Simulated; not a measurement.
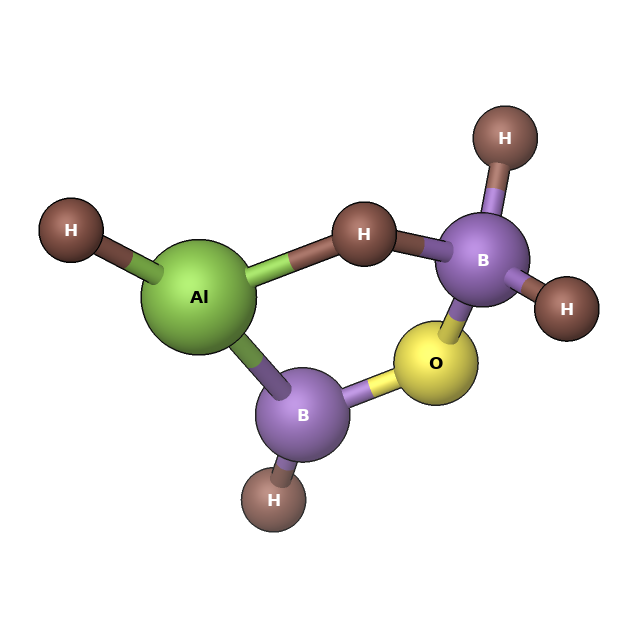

The computed structure is the end point of a PBE0-D4/def2-TZVP optimisation. No frequency run is at hand to confirm it as a minimum.

Describe the molecule.

It has 9 atoms: 1 aluminium, 2 boron, 5 hydrogen and 1 oxygen (AlB2H5O). Coordination, clear cases only: 1 B tetrahedral; 1 O bent; 1 B trigonal planar.

The parts below concern this one geometry. Atoms keep their numbers from picture to picture.

### Shape

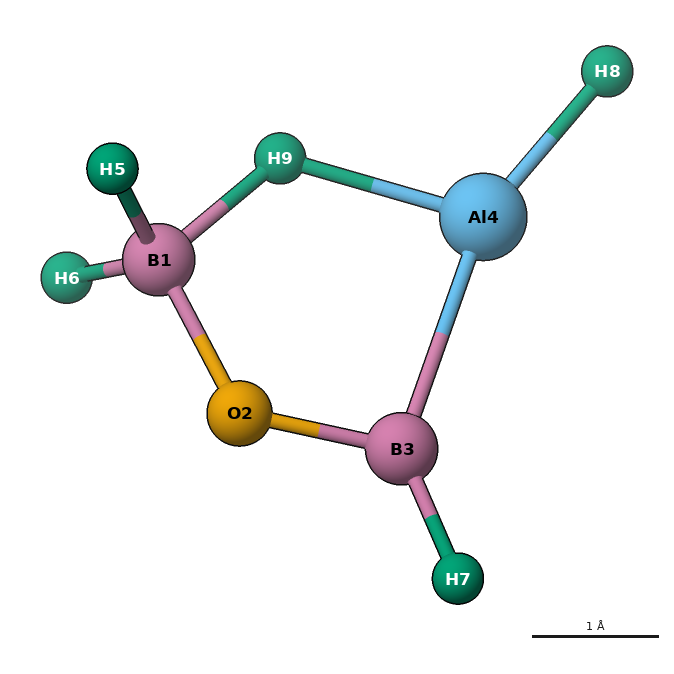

Atoms carry their numbers in the input. No frequency run is at hand to confirm it as a minimum.

Estimate the angles O2–B1–H5, O2–B1–H6, O2–B1–H9, B1–O2–B3, O2–B3–Al4, O2–B3–H7, Al4–B3–H7, B3–Al4–H8, B3–Al4–H9, B1–H9–Al4.

```
    angle  degrees
 O2–B1–H5    114.2
 O2–B1–H6    114.6
 O2–B1–H9    108.5
 B1–O2–B3    127.2
O2–B3–Al4     96.9
 O2–B3–H7    123.0
Al4–B3–H7    140.0
B3–Al4–H8    159.2
B3–Al4–H9     89.7
B1–H9–Al4    116.4
```

### Charges

The questions are on Mulliken charges. No frequency run is at hand to confirm it as a minimum. Level of theory: RKS PBE0-D4/def2-TZVP.

List the Mulliken charges.

| atom | value (e) |
| --- | --- |
| B1 | −0.12 |
| O2 | −0.15 |
| B3 | 0.03 |
| Al4 | 0.28 |
| H5 | −0.01 |
| H6 | 0.00 |
| H7 | 0.03 |
| H8 | −0.07 |
| H9 | 0.03 |

### Electronic properties

No frequency run is at hand to confirm it as a minimum. Properties computed with RKS PBE0-D4/def2-TZVPP.

Predict the main results.

- HOMO energy (Kohn–Sham orbital): −7.19 eV
- LUMO energy (Kohn–Sham orbital): −2.72 eV
- HOMO–LUMO gap: 4.48 eV
- dispersion correction: −12.7 kJ/mol

### Dipole moment

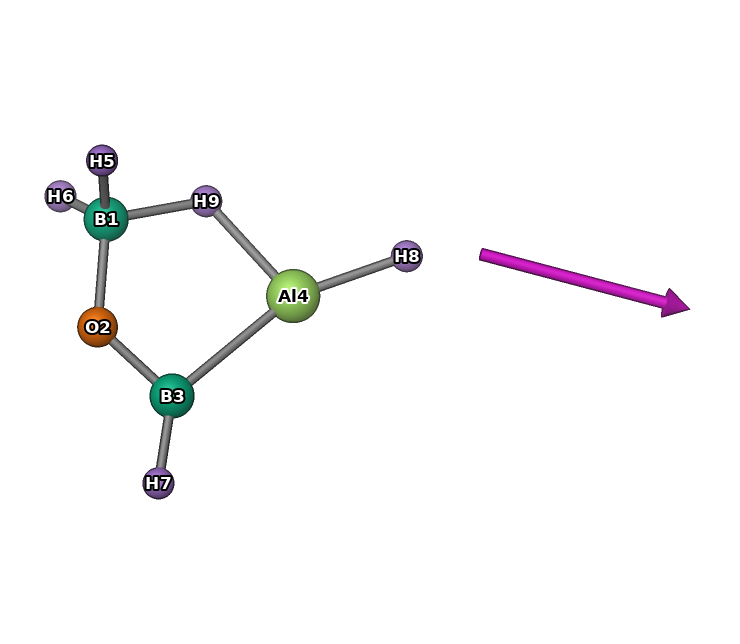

The arrow beside the molecule shows the direction of the dipole moment, from the negative to the positive end (its length means nothing). No frequency run is at hand to confirm it as a minimum. Method: RKS PBE0-D4/def2-TZVP.

How large is the dipole moment?

Answer. 3.15 D; it points from the side of H5, H6 to the side of H8 (the outermost atoms at the two ends).

Mulliken values depend strongly on the basis set and can even reverse the polarity of a bond.

Wall time of the runs with 9 atoms in the input: PBE0-D4/def2-TZVPP, 3.1 s; PBE0-D4/def2-TZVP, 26 s. They ran on 2 threads of Intel Xeon Platinum 8259CL. Launch command: `dft run in.yaml --threads 2 --pin off --events-out ev --progress --plain --max-ram 4352MiB`. This isn't a like-for-like benchmark. The hosts were shared, and the program was a development build.
